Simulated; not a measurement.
# MoS₃ seen along its three axes

MoS₃ in the tetragonal space group P4/nmm, with a = 6.492 Å and c = 4.701 Å. This is the relaxed structure, by PBEsol.

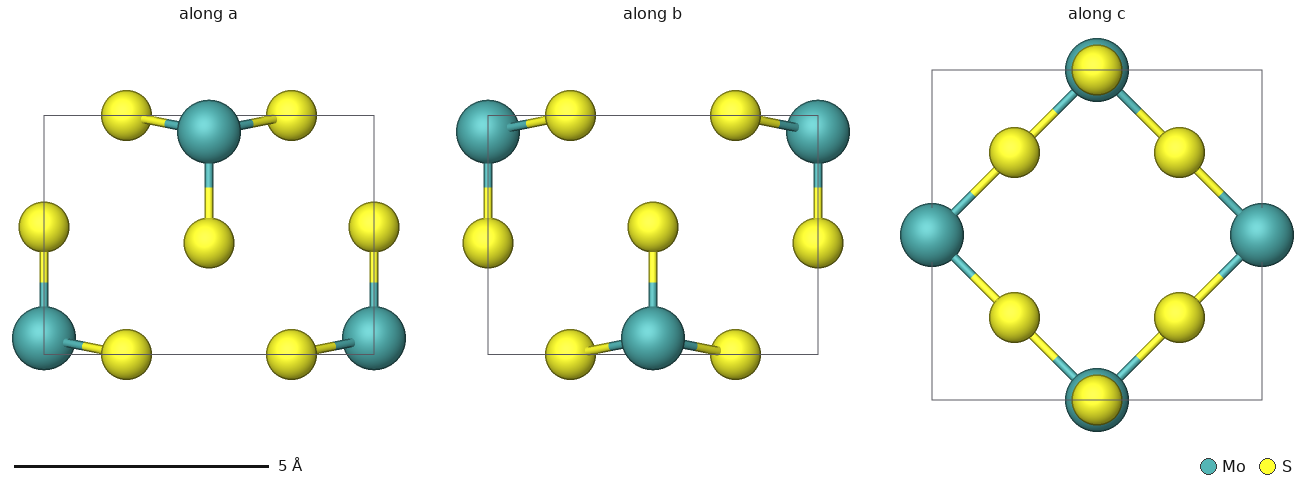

Down c the outline of the cell is a square, 6.49 Å on a side. The other two views show the cell's height c = 4.70 Å.

Atoms that lie behind one another merge in such a view: the 16 balls drawn show at 10 places down a, 10 places down b and 8 places down c.

The structure was constructed for the calculation and doesn't come from an experiment.

The run (cell relaxation, PBEsol, MoS3, 8 atoms, k-mesh 6×6×8, cutoff 1088.5 eV) took 54 s on 4 threads of Arm Neoverse V2, shared host.
